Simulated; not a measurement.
## Electronic structure of H3NSi2 in real space

Input file:

```
crystal:
  periodic: [false, false, false]
  atoms:
    - {symbol: N, position_ang: [-0.217522, 0.487385, -0.305522]}
    - {symbol: Si, position_ang: [1.389400, -0.615484, 0.251298]}
    - {symbol: Si, position_ang: [0.489797, -2.240548, 1.445291]}
    - {symbol: H, position_ang: [-0.862188, -0.072014, -0.853494]}
    - {symbol: H, position_ang: [0.075345, 1.278094, -0.869111]}
    - {symbol: H, position_ang: [-0.706816, 0.841719, 0.509219]}
basis:
  gaussian: {orbitals: def2-TZVPP}
hamiltonian: {xc: pbe0, dispersion: d4}
output: {orbitals: {seedname: orbitals}}
```

Launched as:

```sh
dft run in.yaml --threads 2 --pin off --events-out ev --progress --plain --max-ram 4352MiB
```

Geometry: PBE0-D4/def2-TZVP.

Computed with RKS PBE0-D4/def2-TZVPP.

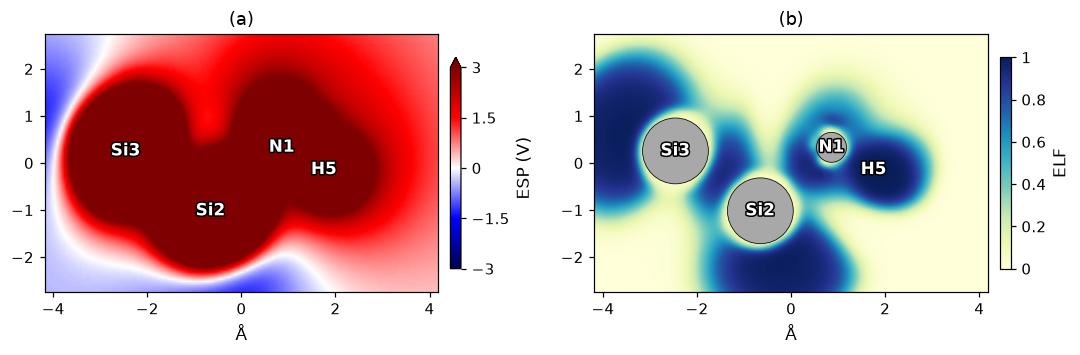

Figure 1. (a) molecular electrostatic potential; (b) electron localisation function on the plane of atoms N1, Si2 and Si3. Grey discs cover the atomic cores in the ELF map.

### Interpret the plot.

- The section cuts through N, Si and H sites.
- Si–N (2.03 Å): the ELF peaks at about 0.95 in the valence shell of N, 0.7 Å from its nucleus, and is about 0.75 at the midpoint.
- Si–Si (2.21 Å): the ELF peaks at about 0.90 between the atoms, as expected for a covalent bond.
- N–H (1.01 Å): the ELF climbs to about 1 towards the hydrogen, as it does in any bond to H (a covalent bond by its length).
- The ELF also peaks beside Si2 and Si3, away from the bonds: lone-pair regions.
- In this plane, outside the dense part of the molecule, the potential is most negative (−1.2 V) near Si3.

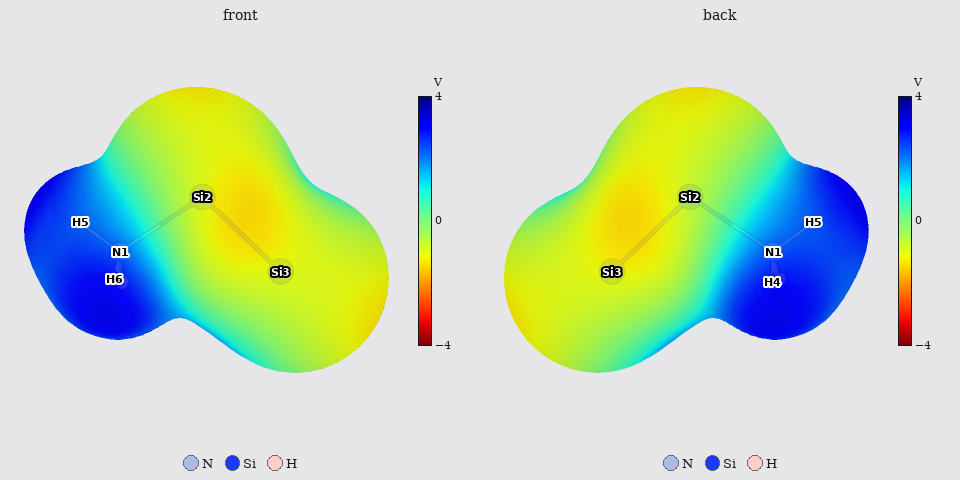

Figure 2. The molecular electrostatic potential painted on the density surface at 0.002 e/bohr³, seen from the front and from behind; the colour scale runs from red (negative) to blue (positive).

### Describe the electrostatic potential map.

The most negative region (about −1.4 V, or −32 kcal/mol for a unit charge) lies over Si2 and Si3, the most positive (about +3.2 V, or +74 kcal/mol for a unit charge) over H4, H5 and H6.

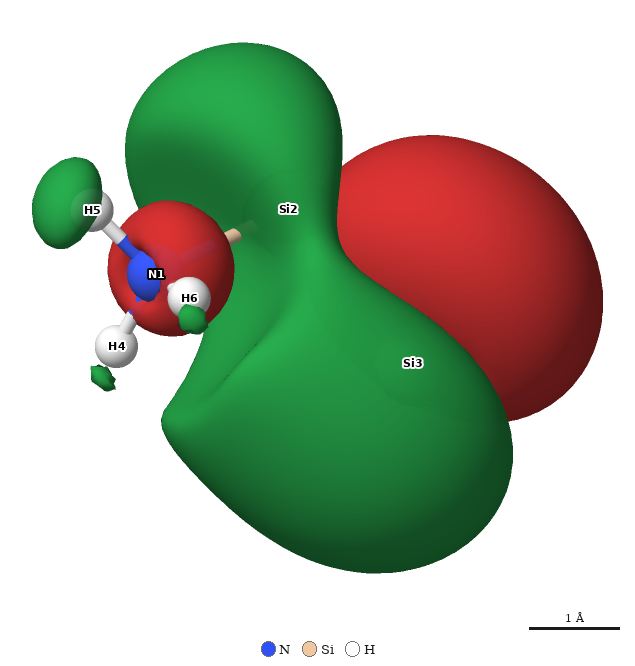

Figure 3. The LUMO at ±0.06 Å⁻³ᐟ² (green and red are the two phases), seen at a tilt.

### Describe this orbital and give its energy.

Its weight (Hirshfeld) is mainly on Si3 (about 65 %) and Si2 (about 25 %). Its energy is −2.78 eV.

The PBE0-D4/def2-TZVPP run behind this (6 atoms in its input) took 2.1 s of wall time on 2 threads of Arm Neoverse V1. The host was shared, and the program was a development build.
